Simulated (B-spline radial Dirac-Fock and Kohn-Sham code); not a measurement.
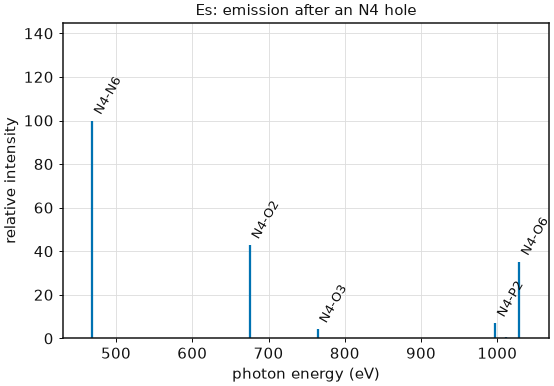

X-ray emission lines that fill an N4 (4d3/2) hole, as sticks. Multiplet splitting by the open shell is left out. The figure is for the einsteinium atom ([Rn] 5f11 7s2). The calculation used independent-particle rates on relativistic LDA orbitals of the hole state (multipoles to L = 3), energies from Dirac–Fock ΔSCF (a radial B-spline solver). Widths ruled by Coster–Kronig decay come out up to twice the measured ones in this model.

Question: What are the natural width, lifetime and fluorescence yield of the N4 hole?

Answer: Width 6.99 eV, lifetime 0.0941 fs, fluorescence yield 9.95 × 10⁻⁴.
